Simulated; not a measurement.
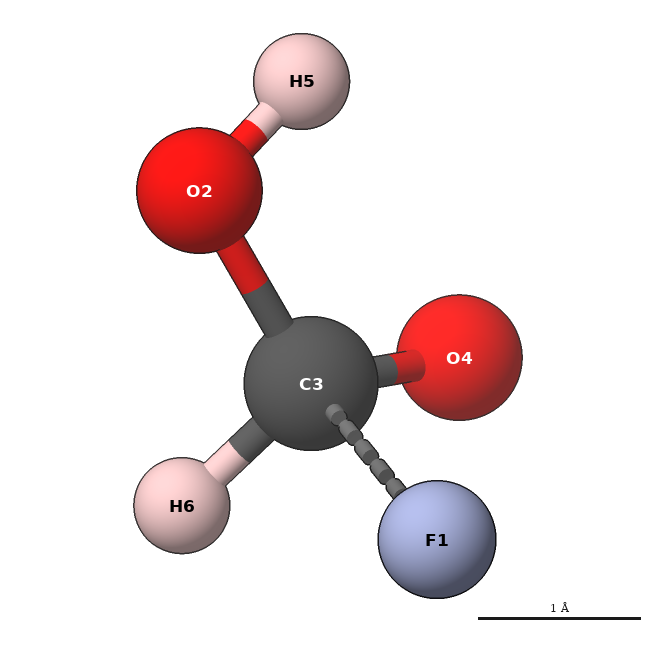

Two molecules or ions; the broken line marks their closest contact (measured against van der Waals radii). The species has charge −1 and is a spin singlet. Geometry: a pair of rigid molecules at a changed separation. Program: an electronic-structure code.

**Which two species are they?**

F and CH2O2 (`O=CO.[F-]`).

**How long is the contact?**

F1···C3 is 2.28 Å.

Give the counterpoise-corrected interaction energy (kJ/mol, monomers kept as in the pair) with RHF-CCSD(T) (frozen core)/def2-TZVPPD; ωB97M-V/def2-TZVPPD.

```tsv
level	interaction energy (kJ/mol)
RHF-CCSD(T) (frozen core)/def2-TZVPPD	−96.6
ωB97M-V/def2-TZVPPD	−108.6
```

Time and hardware: 6 timed runs behind this needed 3.2 to 46 s of wall time each (median 8.5 s), on 2 threads (processor not recorded). The program was a development build.
